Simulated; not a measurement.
# Dielectric response of NaH (110) films, part 4 of 5

Wanted: ε of rocksalt NaH (110) by finite fields on slabs, and the band edges against the vacuum where run.

Plane-wave DFT, PBEsol, built-in PAW (the session's first sound run).

So far, gap on the k-mesh (eV): step 2 (relaxation, 10 atoms, units 5) 2.56; step 11 (single point on the relaxed film, 16 atoms, units 8) 2.89; step 12 (single point, 16 atoms, units 8, field 0.05 V/Å) 2.71; step 13 (single point, 16 atoms, units 8, field -0.05 V/Å) 2.71; step 15 (relaxing the film, 24 atoms, units 12) 2.88.

### Step 17. The relaxed film, single point, 24 atoms, units 12

The next thickness, treated alike, so that differences show the interior and the faces cancel.

input.yaml reads:

```yaml
crystal:
  lattice:
    - [3.45068109, 0.0, 0.0]
    - [0.0, 4.88, 0.0]
    - [0.0, 0.0, 36.978746007]
  atoms:
    - { symbol: Na, position: [0.5, 0.5, 0.253645548] }
    - { symbol: H, position: [0.5, 0.0, 0.2520147834] }
    - { symbol: Na, position: [0.0, 0.0, 0.2931394631] }
    - { symbol: H, position: [0.0, 0.5, 0.2943394099] }
    - { symbol: Na, position: [0.5, 0.5, 0.3413815251] }
    - { symbol: H, position: [0.5, 0.0, 0.340774636] }
    - { symbol: Na, position: [0.0, 0.0, 0.385870091] }
    - { symbol: H, position: [0.0, 0.5, 0.3862020889] }
    - { symbol: Na, position: [0.5, 0.5, 0.4318598496] }
    - { symbol: H, position: [0.5, 0.0, 0.4316753398] }
    - { symbol: Na, position: [0.0, 0.0, 0.4771576773] }
    - { symbol: H, position: [0.0, 0.5, 0.4772713299] }
    - { symbol: Na, position: [0.5, 0.5, 0.5228423226] }
    - { symbol: H, position: [0.5, 0.0, 0.5227286721] }
    - { symbol: Na, position: [0.0, 0.0, 0.5681401503] }
    - { symbol: H, position: [0.0, 0.5, 0.5683246605] }
    - { symbol: Na, position: [0.5, 0.5, 0.6141299091] }
    - { symbol: H, position: [0.5, 0.0, 0.6137979104] }
    - { symbol: Na, position: [0.0, 0.0, 0.6586184752] }
    - { symbol: H, position: [0.0, 0.5, 0.6592253628] }
    - { symbol: Na, position: [0.5, 0.5, 0.7068605369] }
    - { symbol: H, position: [0.5, 0.0, 0.7056605895] }
    - { symbol: Na, position: [0.0, 0.0, 0.7463544519] }
    - { symbol: H, position: [0.0, 0.5, 0.7479852167] }
kpoints:
  mp_grid: { grid: [8, 6, 1] }
hamiltonian:
  xc: pbesol
scf:
  occupations: { method: fixed }
  convergence: { dr2_threshold: 1.0e-09 }
efield:
  axis: 3
  dipole_correction: true
  ramp_position: 0.97
  ramp_width: 0.06
output:
  eigenvalues: true
  dos: { projected: true, e_range: [-7, 7] }
  write_potential: true
  write_density: true
  volumetric_format: npy
checkpoint:
  write: end12.run
  compress: false
  write_wavefunctions: false
```

Command:

```bash
$ dft run input.yaml --threads 4 --pin off --max-ram 6144MiB --backend cpu --events-out ev --progress --plain --runs-dir out
```

Numbers of over 12 decimals in the logs are rounded to 6 here.

Output:

```text
[...]
Crystal: 24 atoms, lattice volume = 622.697 Å³
Basis set: ecut = 420 eV, 12069 PW (Γ)
Bands: 84, of which v1, the nominal top of the filled ones, is band 60 counted from 1 (59 counted from 0)
Symmetry: 4 space group operations
k-points: 20 of 48
[...]
k-point 1: bands = [... 56 lower, -2.0370, -1.9672, -1.8761, -1.8320, 1.9135, 1.9180, 3.0441, 3.1038, ... 20 higher]
  k-point 2: bands = [... 56 lower, -2.5389, -2.3813, -2.1394, -2.1132, 1.7196, 1.7345, 2.5978, 2.6097, ... 20 higher]
  k-point 19: bands = [... 56 lower, -1.6583, -1.6583, -1.2462, -1.2462, 2.0128, 2.0128, 2.2434, 2.2434, ... 20 higher]
[key lines of the parts left out:]
SCF converged after 8 iterations
Free energy (F): -17901.865995 eV
Fermi energy:    -1.246199 eV
Dipole field:    D = 0.000000 V/Å  (p = 0.000000 e·Å, saw-weighted, corrected)
Work function:   Φ+ = 4.1217 eV   Φ− = 4.1217 eV
```

Elapsed: 21 s, on 4 threads of Intel Xeon Platinum 8488C (Sapphire Rapids), shared host; peak memory 1.9 GiB.

Running mean over 1.725 Å of the planar mean; the ramp of the sawtooth is left out. Table of electron's electrostatic potential energy less the highest filled level by z:

```tsv
z (Å)	electron's electrostatic potential energy less the highest filled level (eV)
4	4.12
6	4.12
8	3.51
10	-0.919
12	0.120
14	-0.137
16	-0.0609
18	-0.0917
20	-0.198
22	-0.128
24	-0.151
26	-0.101
28	0.427
30	4.07
32	4.12
```

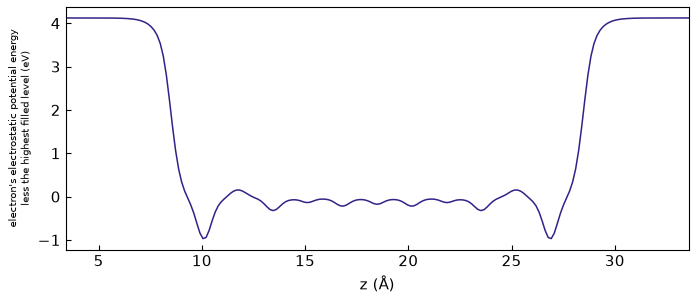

Electron's electrostatic potential energy less the highest filled level against z.

The gap is 2.88 eV, with the valence edge 4.12 eV and the conduction edge 1.25 eV under the upper vacuum level.

### Step 18. Atoms held, 24 atoms, units 12, field 0.05 V/Å

Changes to input.yaml since step 17:

```diff
@@ -36,3 +36,3 @@
   occupations: { method: fixed }
-  convergence: { dr2_threshold: 1.0e-09 }
+  convergence: { dr2_threshold: 1.0e-10 }
 efield:
@@ -42,5 +42,4 @@
   ramp_width: 0.06
+  amplitude: 0.05
 output:
-  eigenvalues: true
-  dos: { projected: true, e_range: [-7, 7] }
   write_potential: true
@@ -48,5 +47 @@
   volumetric_format: npy
-checkpoint:
-  write: end12.run
-  compress: false
-  write_wavefunctions: false
```

Output:

```text
[...]
Crystal: 24 atoms, lattice volume = 622.697 Å³
Basis set: ecut = 420 eV, 12069 PW (Γ)
Bands: 84, of which v1, the nominal top of the filled ones, is band 60 counted from 1 (59 counted from 0)
Symmetry: 4 space group operations
k-points: 20 of 48
[...]
k-point 0: bands = [... 56 lower, -1.7921, -1.7213, -1.6638, -1.5329, 1.7978, 2.2243, 2.8083, 2.8299, ... 20 higher]
  k-point 1: bands = [... 56 lower, -2.0381, -1.9665, -1.9317, -1.7359, 1.7238, 2.1019, 2.8513, 3.1291, ... 20 higher]
  k-point 2: bands = [... 56 lower, -2.5372, -2.3719, -2.2331, -2.0089, 1.5672, 1.8823, 2.5749, 2.6130, ... 20 higher]
  k-point 19: bands = [... 56 lower, -1.6486, -1.6470, -1.3725, -1.1170, 1.9787, 2.0155, 2.2412, 2.2539, ... 20 higher]
[key lines of the parts left out:]
SCF converged after 11 iterations
Free energy (F): -17901.867712 eV
Fermi energy:    -1.116982 eV
Dipole field:    D = 0.019968 V/Å  (p = 0.068715 e·Å, saw-weighted, corrected)
```

Wall time 24 s (4 threads); peak memory 1.9 GiB; 92 s of CPU time.

The dipole is 0.0687 e·Å, and the gap on the mesh 2.599 eV.

### Step 19. Atoms held, 24 atoms, units 12, field -0.05 V/Å

Changes to input.yaml since step 18:

```diff
@@ -42,3 +42,3 @@
   ramp_width: 0.06
-  amplitude: 0.05
+  amplitude: -0.05
 output:
```

Output:

```text
[...]
Crystal: 24 atoms, lattice volume = 622.697 Å³
Basis set: ecut = 420 eV, 12069 PW (Γ)
Bands: 84, of which v1, the nominal top of the filled ones, is band 60 counted from 1 (59 counted from 0)
Symmetry: 4 space group operations
k-points: 20 of 48
[...]
k-point 0: bands = [... 56 lower, -1.7921, -1.7213, -1.6638, -1.5329, 1.7978, 2.2243, 2.8083, 2.8299, ... 20 higher]
  k-point 1: bands = [... 56 lower, -2.0381, -1.9665, -1.9317, -1.7359, 1.7238, 2.1019, 2.8513, 3.1291, ... 20 higher]
  k-point 2: bands = [... 56 lower, -2.5372, -2.3719, -2.2331, -2.0089, 1.5672, 1.8823, 2.5749, 2.6130, ... 20 higher]
  k-point 19: bands = [... 56 lower, -1.6486, -1.6470, -1.3725, -1.1170, 1.9787, 2.0155, 2.2412, 2.2539, ... 20 higher]
[key lines of the parts left out:]
SCF converged after 11 iterations
Free energy (F): -17901.867712 eV
Fermi energy:    -1.116983 eV
Dipole field:    D = -0.019968 V/Å  (p = -0.068715 e·Å, saw-weighted, corrected)
```

It took 24 s on 4 threads; peak memory 1.9 GiB; 94 s of CPU time.

The dipole is -0.0687 e·Å, and the gap on the mesh 2.599 eV.

### Step 20. Response with the atoms held, 24 atoms, units 12

This step: plane-wave DFT, PBEsol, built-in PAW; response to a field along the normal, atoms held.

Local field over the applied field, running mean. From the potentials at -0.05 and 0.05 V/Å; running mean over 1.725 Å, taken twice. Local field over applied field against z:

```tsv
z (Å)	local field over applied field
5.0	0.996
7.5	0.799
10.0	0.255
12.5	0.309
15.0	0.310
17.5	0.309
20.0	0.309
22.5	0.309
25.0	0.315
27.5	0.282
30.0	0.898
32.5	0.999
```

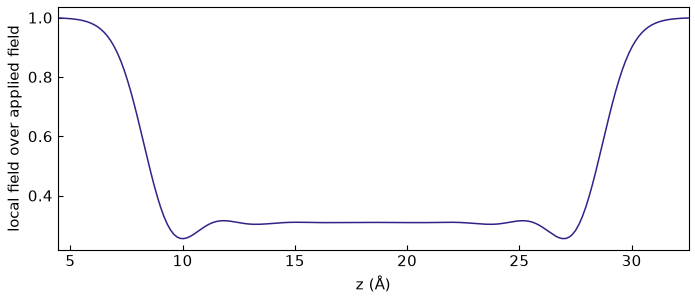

Local field over applied field, plotted against z.

The induced dipole is that of a conductor 14.77 Å thick.

### Step 21. Field on, atoms free, 24 atoms, units 12, field 0.05 V/Å

This step: plane-wave DFT, PBEsol, built-in PAW.

The same pair of relaxations in the field for this thickness.

Changes to input.yaml since step 19:

```diff
@@ -42,3 +42,6 @@
   ramp_width: 0.06
-  amplitude: -0.05
+  amplitude: 0.05
+relax:
+  f_tol: 0.0006
+  max_steps: 70
 output:
```

Output:

```text
[...]
Crystal: 24 atoms, lattice volume = 622.697 Å³
Basis set: ecut = 420 eV, 12069 PW (Γ), exchange–correlation on 48×72×500 points (8 copies of the dense FFT grid, shifted against one another)
Bands: 84, of which v1, the nominal top of the filled ones, is band 60 counted from 1 (59 counted from 0)
Symmetry: 4 space group operations
k-points: 20 of 48
[...]
- { symbol: H, position: [0.0, 0.500000, 0.568248] }
    - { symbol: Na, position: [0.5, 0.500000, 0.614188] }
    - { symbol: H, position: [0.5, 0.0, 0.613736] }
    - { symbol: Na, position: [0.0, 0.0, 0.658726] }
    - { symbol: H, position: [0.0, 0.500000, 0.659126] }
    - { symbol: Na, position: [0.5, 0.500000, 0.706890] }
    - { symbol: H, position: [0.5, 0.0, 0.705641] }
    - { symbol: Na, position: [0.0, 0.0, 0.746494] }
    - { symbol: H, position: [0.0, 0.500000, 0.747838] }
[key lines of the parts left out:]
SCF converged after 5 iterations
Free energy (F): -17901.868366 eV
Fermi energy:    -1.206073 eV
Dipole field:    D = 0.026246 V/Å  (p = 0.090319 e·Å, saw-weighted, corrected)
```

Elapsed: 49 s, on 4 threads; peak memory 1.6 GiB; 3.2 min of CPU time.

Relaxation path:

```tsv
step	energy less that of the first step (eV)	largest force component (eV/Å)
1	0.0000	0.0170
2	0.0012	0.0349
3	-0.0005	0.0008
4	-0.0005	0.0003
```

Relaxation step 2 was tried and not accepted.

Forces are held to the 4 operations that the run works with; a distortion that breaks them can't arise in this run.

Final coordinates:

```cif
data_structure
_symmetry_space_group_name_H-M 'P 1'
_symmetry_Int_Tables_number 1
_cell_length_a 3.4507
_cell_length_b 4.8800
_cell_length_c 36.9787
_cell_angle_alpha 90.000
_cell_angle_beta 90.000
_cell_angle_gamma 90.000
_cell_volume 622.70
loop_
_atom_site_label
_atom_site_type_symbol
_atom_site_fract_x
_atom_site_fract_y
_atom_site_fract_z
_atom_site_occupancy
Na1 Na 0.50000 0.50000 0.25377 1
H2 H 0.50000 0.00000 0.25187 1
Na3 Na 0.00000 0.00000 0.29317 1
H4 H 0.00000 0.50000 0.29432 1
Na5 Na 0.50000 0.50000 0.34148 1
H6 H 0.50000 0.00000 0.34067 1
Na7 Na 0.00000 0.00000 0.38593 1
H8 H 0.00000 0.50000 0.38615 1
Na9 Na 0.50000 0.50000 0.43193 1
H10 H 0.50000 0.00000 0.43159 1
Na11 Na 0.00000 0.00000 0.47722 1
H12 H 0.00000 0.50000 0.47720 1
Na13 Na 0.50000 0.50000 0.52292 1
H14 H 0.50000 0.00000 0.52265 1
Na15 Na 0.00000 0.00000 0.56823 1
H16 H 0.00000 0.50000 0.56825 1
Na17 Na 0.50000 0.50000 0.61419 1
H18 H 0.50000 0.00000 0.61374 1
Na19 Na 0.00000 0.00000 0.65873 1
H20 H 0.00000 0.50000 0.65913 1
Na21 Na 0.50000 0.50000 0.70689 1
H22 H 0.50000 0.00000 0.70564 1
Na23 Na 0.00000 0.00000 0.74649 1
H24 H 0.00000 0.50000 0.74784 1
```

The relaxation took 4 steps and lowered the energy by 5.4e-4 eV; the largest force on the free atoms ends at 3.1e-4 eV/Å.

The dipole is 0.0903 e·Å, and the gap on the mesh 2.783 eV.

### Step 22. Field on, atoms free, 24 atoms, units 12, field -0.05 V/Å

The opposite sign, again from the field-free geometry; the difference of the two cancels what relaxes without a field.

Changes to input.yaml since step 21:

```diff
@@ -42,3 +42,3 @@
   ramp_width: 0.06
-  amplitude: 0.05
+  amplitude: -0.05
 relax:
```

Output:

```text
[...]
Crystal: 24 atoms, lattice volume = 622.697 Å³
Basis set: ecut = 420 eV, 12069 PW (Γ), exchange–correlation on 48×72×500 points (8 copies of the dense FFT grid, shifted against one another)
Bands: 84, of which v1, the nominal top of the filled ones, is band 60 counted from 1 (59 counted from 0)
Symmetry: 4 space group operations
k-points: 20 of 48
[...]
- { symbol: H, position: [0.0, 0.500000, 0.568407] }
    - { symbol: Na, position: [0.5, 0.500000, 0.614067] }
    - { symbol: H, position: [0.5, 0.0, 0.613852] }
    - { symbol: Na, position: [0.0, 0.0, 0.658525] }
    - { symbol: H, position: [0.0, 0.500000, 0.659327] }
    - { symbol: Na, position: [0.5, 0.500000, 0.706834] }
    - { symbol: H, position: [0.5, 0.0, 0.705679] }
    - { symbol: Na, position: [0.0, 0.0, 0.746227] }
    - { symbol: H, position: [0.0, 0.500000, 0.748130] }
[key lines of the parts left out:]
SCF converged after 5 iterations
Free energy (F): -17901.868366 eV
Fermi energy:    -1.206075 eV
Dipole field:    D = -0.026246 V/Å  (p = -0.090318 e·Å, saw-weighted, corrected)
```

The job ended after 52 s (4 threads; peak memory 1.6 GiB; 3.4 min of CPU time).

Step by step:

```tsv
step	energy less that of the first step (eV)	largest force component (eV/Å)
1	0.0000	0.0170
2	0.0012	0.0349
3	-0.0005	0.0008
4	-0.0005	0.0003
```

Relaxation step 2 was tried and not accepted.

The run keeps the 4 symmetry operations that it works with, so distortions that break them were not tested.

The relaxed structure:

```cif
data_structure
_symmetry_space_group_name_H-M 'P 1'
_symmetry_Int_Tables_number 1
_cell_length_a 3.4507
_cell_length_b 4.8800
_cell_length_c 36.9787
_cell_angle_alpha 90.000
_cell_angle_beta 90.000
_cell_angle_gamma 90.000
_cell_volume 622.70
loop_
_atom_site_label
_atom_site_type_symbol
_atom_site_fract_x
_atom_site_fract_y
_atom_site_fract_z
_atom_site_occupancy
Na1 Na 0.50000 0.50000 0.25351 1
H2 H 0.50000 0.00000 0.25216 1
Na3 Na 0.00000 0.00000 0.29311 1
H4 H 0.00000 0.50000 0.29436 1
Na5 Na 0.50000 0.50000 0.34127 1
H6 H 0.50000 0.00000 0.34087 1
Na7 Na 0.00000 0.00000 0.38581 1
H8 H 0.00000 0.50000 0.38626 1
Na9 Na 0.50000 0.50000 0.43177 1
H10 H 0.50000 0.00000 0.43175 1
Na11 Na 0.00000 0.00000 0.47708 1
H12 H 0.00000 0.50000 0.47735 1
Na13 Na 0.50000 0.50000 0.52278 1
H14 H 0.50000 0.00000 0.52280 1
Na15 Na 0.00000 0.00000 0.56807 1
H16 H 0.00000 0.50000 0.56841 1
Na17 Na 0.50000 0.50000 0.61407 1
H18 H 0.50000 0.00000 0.61385 1
Na19 Na 0.00000 0.00000 0.65852 1
H20 H 0.00000 0.50000 0.65933 1
Na21 Na 0.50000 0.50000 0.70683 1
H22 H 0.50000 0.00000 0.70568 1
Na23 Na 0.00000 0.00000 0.74623 1
H24 H 0.00000 0.50000 0.74813 1
```

The relaxation took 4 steps and lowered the energy by 5.4e-4 eV; the largest force on the free atoms ends at 3.1e-4 eV/Å.

The dipole is -0.0903 e·Å, and the gap on the mesh 2.783 eV.

### Step 23. Response with the atoms relaxed, 24 atoms, units 12

This step: plane-wave DFT, PBEsol, built-in PAW; response to a field along the normal, atoms relaxed.

This step gave:

- equivalent conductor thickness p/(ε₀AE): 19.41 Å
- inner field over outer field: 0.1156
- local ε in the middle: 8.648

The local field over applied field oscillates, so the rows of the table below give means over windows of 3.25 Å about each position, cut where the curve ends. Its maxima inside the range that stand out by 2 % of the span (Å: value): 11.2: 0.329, 14.5: 0.180, 18.9: 0.117, 22.5: 0.180, 25.7: 0.329. Its minima: 9.5: -0.236, 12.9: -0.0403, 16.1: 0.0639, 20.9: 0.0639, 24.1: -0.0403, 27.5: -0.236.

Local field over the applied field, running mean. From the potentials at -0.05 and 0.05 V/Å; running mean over 1.725 Å, taken twice. The local field over applied field by z; means over each step:

```tsv
z (Å)	local field over applied field
6.06	0.949
9.31	0.128
12.56	0.114
15.81	0.109
19.06	0.105
22.31	0.107
25.56	0.116
28.81	0.409
32.06	0.987
```

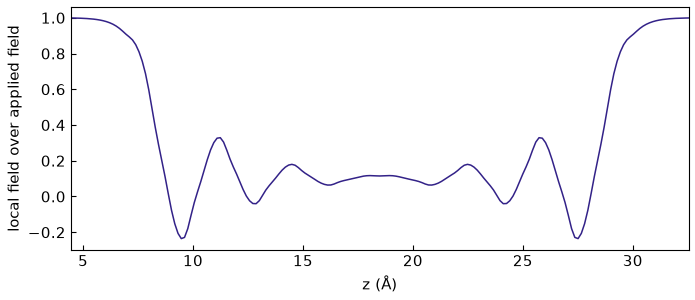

Local field over applied field, plotted against z.

The induced dipole is that of a conductor 19.41 Å thick.

### Step 24. Electronic ε from the series

This step: plane-wave DFT, PBEsol, built-in PAW; permittivity from the thickness series, atoms held.

Each added layer adds t(1 − 1/ε) to the dipole term, so the slope against thickness gives ε without a choice of where the film ends.

Numbers from this step:

| Property | Result |
| --- | --- |
| slope | 0.6891 |
| intercept of the fit | 2.127 Å |
| ε of the interior | 3.216 |

The equivalent conductor thickness by distance between the outer atoms:

```tsv
distance between the outer atoms (Å)	equivalent conductor thickness (Å)
6.55	6.65
11.61	10.1
18.34	14.8
```

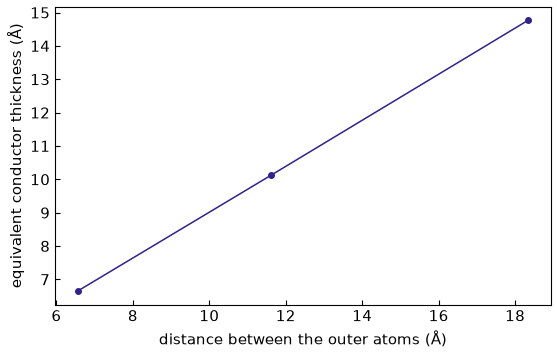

Equivalent conductor thickness, plotted against distance between the outer atoms.

By hand, from the thinnest and the thickest film: slope = (14.768 − 6.648) / (18.340 − 6.555) = 0.689, so ε = 1/(1 − 0.689) = 3.22.

### Step 25. Static ε from the series

This step: plane-wave DFT, PBEsol, built-in PAW; permittivity from the thickness series, atoms relaxed.

The same fit for the relaxed films. The nearer its slope lies to 1, the more ε hangs on small errors.

This step gave:

| Quantity | Value |
| --- | --- |
| slope | 0.8912 |
| intercept of the fit | 3.066 Å |
| ε of the interior | 9.193 |

Equivalent conductor thickness against distance between the outer atoms:

```tsv
distance between the outer atoms (Å)	equivalent conductor thickness (Å)
6.55	8.91
18.34	19.4
```

By hand, from the thinnest and the thickest film: slope = (19.411 − 8.907) / (18.340 − 6.555) = 0.891, so ε = 1/(1 − 0.891) = 9.20. One nm of such a film has the capacitance of 3.9/9.20 = 0.42 nm of SiO₂ (its equivalent oxide thickness).

(Continued in part 5 of 5.)

[Logs are printed without paths, hosts, clocks, repeated set-up lines and the standing remarks that a program may print on its own settings, such as how far it seeks lower states.]

[Hosts, paths, dates, database ids (printed as entryN), source tags and the programs' standing remarks are cut or masked in the printed files.]

[Maps of the electrostatic potential energy from the program leave out the sawtooth potential of an applied field or a dipole correction, so their vacuum need not be flat; planar profiles and work functions include it.]
